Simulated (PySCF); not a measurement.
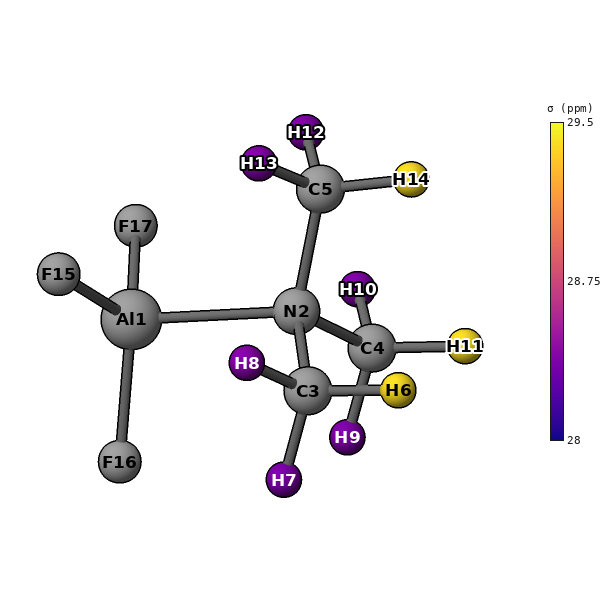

Atoms are coloured by their isotropic NMR shieldings (H only, the others grey). Computed geometry: PBE0-D3(BJ)/def2-SVP optimisation. No frequency run is at hand to confirm it as a minimum. Properties computed with GIAO PBE0/pcSseg-1 (pcSseg-2 on Al) NMR shielding, non-relativistic, gas phase (PySCF 2.14.0).

Which H atom is the most shielded (lowest chemical shift)?

H6, H11, H14 (29.39 to 29.40 ppm).

Which H atom is the least shielded (highest chemical shift)?

H7, H8, H9, H10, H12, H13 (28.37 to 28.41 ppm).

How wide is the range of H shifts?

1.03 ppm.

List the isotropic NMR shieldings of the H atoms.

| atom | σ (ppm) |
| --- | --- |
| H6 | 29.40 |
| H7 | 28.37 |
| H8 | 28.41 |
| H9 | 28.38 |
| H10 | 28.39 |
| H11 | 29.40 |
| H12 | 28.38 |
| H13 | 28.40 |
| H14 | 29.39 |

The PBE0/pcSseg-1 Al:pcSseg-2 NMR shielding run behind this (17 atoms in its input) took 70 s (wall time) on one thread of Intel Xeon at 2.7 GHz, with a peak memory of 1 GiB. The host was shared with other jobs.
